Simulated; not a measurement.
A series of calculations on SiH₂O₂F

## 1. Relaxation

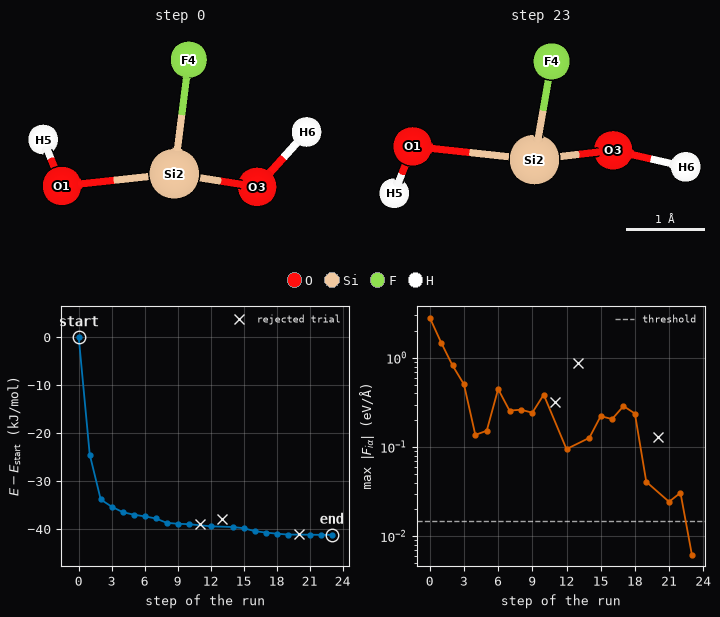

First and last geometry of a relaxation of SiH2O2F (multiplicity 2), with the history of the run. A ball-and-stick model, seen from a free direction.

The run was meant to prepare an end point of a later path (torsion) calculation, from a guessed geometry; whether the relaxed structure still is that end point isn't judged here.

Computed with an electronic-structure code, UKS PBE-D4/def2-SVP.

The input:
```yaml
crystal:
  periodic: [false, false, false]
  atoms:
    - { symbol: O, position_ang: [-0.5478, 1.2996, -0.504] }
    - { symbol: Si, position_ang: [0.5495, 0.1537, -0.5221] }
    - { symbol: O, position_ang: [0.7913, -0.2854, 1.0361] }
    - { symbol: F, position_ang: [-0.0464, -1.1153, -1.2081] }
    - { symbol: H, position_ang: [-1.4099, 1.102, -0.0665] }
    - { symbol: H, position_ang: [0.7053, -1.2187, 1.2185] }
magnetization:
  spin_polarized: true
  initial_magnetization: 1
basis:
  gaussian: { orbitals: def2-SVP }
hamiltonian:
  xc: pbe
  dispersion: d4
relax:
  f_tol: 0.015
  max_steps: 40
output:
  orbitals: {}
```

Launched with:
```bash
dft run input.yaml --threads 1 --pin off --max-ram 2048MiB --backend cpu --events-out ev --progress --plain --runs-dir out
```

What do the curves and the structures tell?

Answer. It converged. After 20 accepted moves (23 points after the start) the energy has fallen by 41.2 kJ/mol. Largest force component: 2.8 eV/Å at the start, 0.0062 eV/Å at the end. The line search rejected the trial steps at points 11, 13, 20 of the run, counted from 0. H5 moves most after the best rigid fit: 0.70 Å. Largest moves by element: H 0.70 Å, O 0.53 Å, F 0.40 Å, Si 0.22 Å. Some distances before and after: O1–Si2 1.587 → 1.669 Å, Si2–F4 1.561 → 1.639 Å, Si2–O3 1.637 → 1.679 Å, O3–H6 0.955 → 0.975 Å. Bond angles that change, for instance: O3–Si2–F4 104.9° → 111.0°, O1–Si2–F4 109.2° → 104.5°, Si2–O1–H5 117.7° → 114.1°. Among other motions, groups turn about O1–Si2 by about 110°, Si2–O3 by about 65°.

```json
{"step": "0", "E − E(0), kJ/mol": "0.00", "largest force component, eV/Å": "2.8318", "note": ""}
{"step": "1", "E − E(0), kJ/mol": "-24.44", "largest force component, eV/Å": "1.4867", "note": ""}
{"step": "2", "E − E(0), kJ/mol": "-33.81", "largest force component, eV/Å": "0.8225", "note": ""}
{"step": "3", "E − E(0), kJ/mol": "-35.31", "largest force component, eV/Å": "0.5055", "note": ""}
{"step": "4", "E − E(0), kJ/mol": "-36.45", "largest force component, eV/Å": "0.1368", "note": ""}
{"step": "5", "E − E(0), kJ/mol": "-36.98", "largest force component, eV/Å": "0.1525", "note": ""}
{"step": "6", "E − E(0), kJ/mol": "-37.33", "largest force component, eV/Å": "0.4469", "note": ""}
{"step": "7", "E − E(0), kJ/mol": "-37.76", "largest force component, eV/Å": "0.2564", "note": ""}
{"step": "8", "E − E(0), kJ/mol": "-38.68", "largest force component, eV/Å": "0.2623", "note": ""}
{"step": "9", "E − E(0), kJ/mol": "-38.87", "largest force component, eV/Å": "0.2429", "note": ""}
{"step": "10", "E − E(0), kJ/mol": "-38.96", "largest force component, eV/Å": "0.3866", "note": ""}
{"step": "11", "E − E(0), kJ/mol": "-38.93", "largest force component, eV/Å": "0.3235", "note": "rejected"}
{"step": "12", "E − E(0), kJ/mol": "-39.40", "largest force component, eV/Å": "0.0949", "note": ""}
{"step": "13", "E − E(0), kJ/mol": "-37.88", "largest force component, eV/Å": "0.8657", "note": "rejected"}
{"step": "14", "E − E(0), kJ/mol": "-39.55", "largest force component, eV/Å": "0.1268", "note": ""}
{"step": "15", "E − E(0), kJ/mol": "-39.79", "largest force component, eV/Å": "0.2223", "note": ""}
{"step": "16", "E − E(0), kJ/mol": "-40.41", "largest force component, eV/Å": "0.2060", "note": ""}
{"step": "17", "E − E(0), kJ/mol": "-40.70", "largest force component, eV/Å": "0.2880", "note": ""}
{"step": "18", "E − E(0), kJ/mol": "-40.93", "largest force component, eV/Å": "0.2377", "note": ""}
{"step": "19", "E − E(0), kJ/mol": "-41.12", "largest force component, eV/Å": "0.0408", "note": ""}
{"step": "20", "E − E(0), kJ/mol": "-41.10", "largest force component, eV/Å": "0.1297", "note": "rejected"}
{"step": "21", "E − E(0), kJ/mol": "-41.15", "largest force component, eV/Å": "0.0243", "note": ""}
{"step": "22", "E − E(0), kJ/mol": "-41.18", "largest force component, eV/Å": "0.0307", "note": ""}
{"step": "23", "E − E(0), kJ/mol": "-41.19", "largest force component, eV/Å": "0.0062", "note": ""}
```

## 2. Relaxation

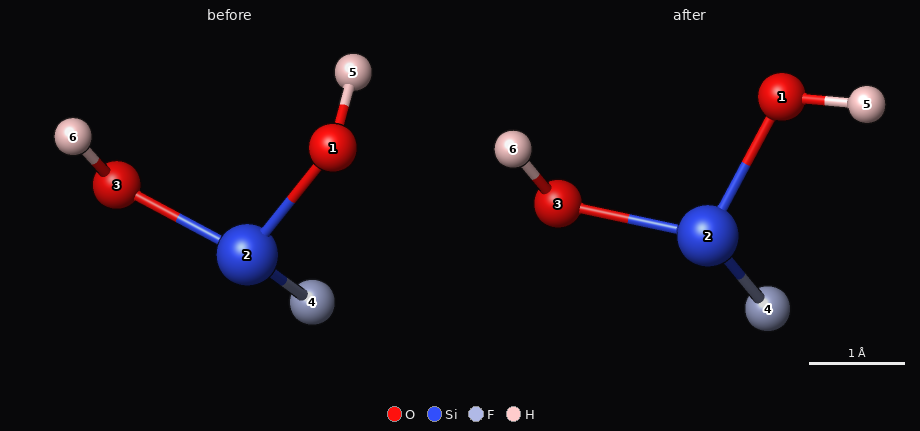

The structure of SiH2O2F (multiplicity 2) before (left) and after (right) a relaxation, at one scale.

Style: ball-and-stick. Shown at a tilt.

The run was meant to prepare an end point of a later path (torsion) calculation, from a guessed geometry; whether the relaxed structure still is that end point isn't judged here.

Level of theory: UKS PBE-D4/def2-SVP. Set-up: collinear spin; force threshold 0.015 eV/Å; at most 40 steps.

Q: What changed between the two?

A: H5 moves most after the best rigid fit: 0.82 Å. Largest moves by element: H 0.82 Å, O 0.70 Å, Si 0.20 Å, F 0.09 Å. Near-neighbour distances that change, for instance: O1–Si2 1.587 → 1.679 Å, Si2–F4 1.561 → 1.639 Å, Si2–O3 1.637 → 1.669 Å, O3–H6 0.955 → 0.974 Å. Bond angles that change, for instance: Si2–O1–H5 117.7° → 114.6°. Among other motions, groups turn about O1–Si2 by about 130°. After 27 accepted moves (33 points after the start) the energy has fallen by 9.41 kcal/mol. Largest force component: 2.6 eV/Å at the start, 0.0086 eV/Å at the end. The line search rejected the trial steps at points 3, 9, 14, 18, 23, 27 of the run, counted from 0. The forces were under the threshold at step 31 (counted from 0), but the run went on from there. Cost: 2.4 min on 1 thread of Arm Neoverse N1 (shared host), peak memory 0.14 GiB.

## 3. Path

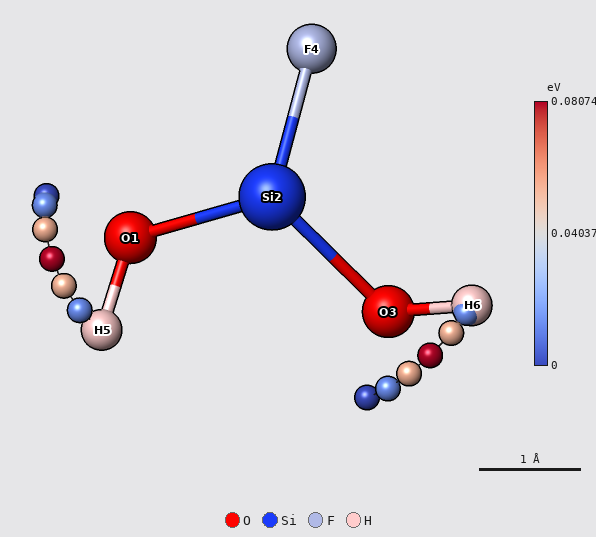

A nudged-elastic-band calculation for SiH2O2F (multiplicity 2). Images are numbered from 0 (start) to 6 (end). The start is drawn whole; smaller spheres mark the moving atoms (H) in the later images, joined by lines and coloured by the energy of the image relative to the start. A ball-and-stick model, seen at a tilt.

The calculation used UKS PBE-D4/def2-SVP. Set-up: 5 movable images; climbing image; force threshold 0.05 eV/Å; iteration limit 60; starting path by image-dependent pair potential.

**Describe the path and its energy.**

The motion is a rotation about the Si2–O3 bond by about 115°, with a turn of about 115° about O1–Si2. No bond forms or breaks between the ends. Among the angles between lasting bonds that change up to the highest image: O3–Si2–F4 111.0° → 105.6°, O1–Si2–O3 107.5° → 110.6°. The two ends have the same energy, and the highest point, image 3, lies 0.081 eV above the start. The band converged in 6 iterations. The largest component of the band force went from 0.92 to 0.0078 eV/Å. The climbing image converged on the top of the path. Its vibrational analysis gives 2 imaginary modes over 30i cm⁻¹, so it isn't confirmed as a transition state.

The run took 2.2 min on 1 thread of Arm Neoverse N1, with other jobs on the host, peak memory 0.13 GiB.
